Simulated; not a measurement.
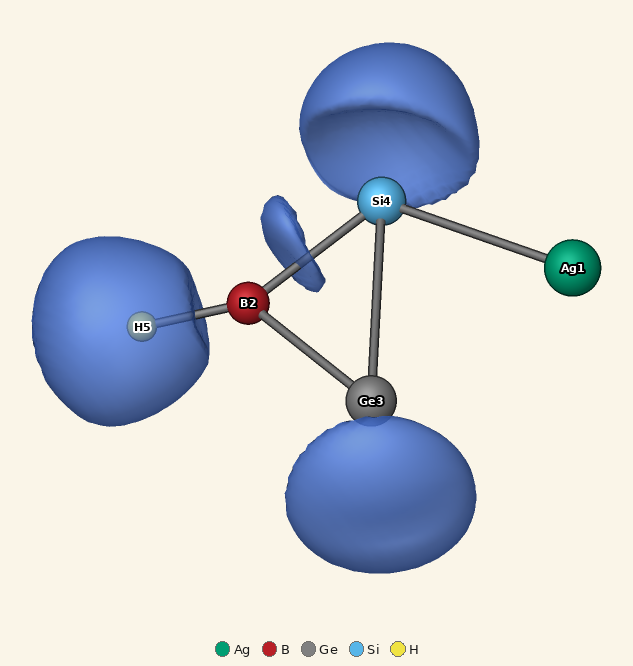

Figure 1: AgBGeHSi (doublet). Isosurface of the electron localisation function at 0.85 (blue), seen at an oblique angle. Core shells and regions of very low density are left out.

Geometry: B3LYP-D3(BJ)/def2-SVP; core potentials replace the inner electrons of Ag.

The calculation used isolated molecule in a Gaussian basis; Kohn-Sham density functional theory, functional PBE0.

```yaml
atoms:
  - { symbol: Ag, position_ang: [-0.4629, -1.2463, 1.1568] }
  - { symbol: B, position_ang: [1.0266, 1.2830, -0.9901] }
  - { symbol: Ge, position_ang: [0.0642, 1.3492, 0.8309] }
  - { symbol: Si, position_ang: [0.7267, -0.5654, -0.9015] }
  - { symbol: H, position_ang: [1.4730, 2.2199, -1.5863] }
```

Describe the localisation domains.

The ELF exceeds this value in one region between bonded B–Si atoms (shared pairs), one region around a hydrogen nucleus, one lobe on Ge, pointing away from the bonds (non-bonding electrons) and one lobe on Si, pointing away from the bonds (non-bonding electrons).

Values along some short contacts:
Si–B (1.87 Å): the ELF peaks at about 0.90 between the atoms: a shared electron pair. Ge–B (2.06 Å): the ELF peaks at about 0.80 between the atoms: a shared electron pair.

The run behind this (5 atoms in its input) took 7.2 s of wall time on 2 threads of AMD EPYC 9R45 (Zen 5). The command was `dft run input.yaml --threads 2 --pin off --max-ram 4350MiB --events-out events.jsonl --progress --plain --runs-dir runs`. The host was shared, so the time is rough. The program was a development build.
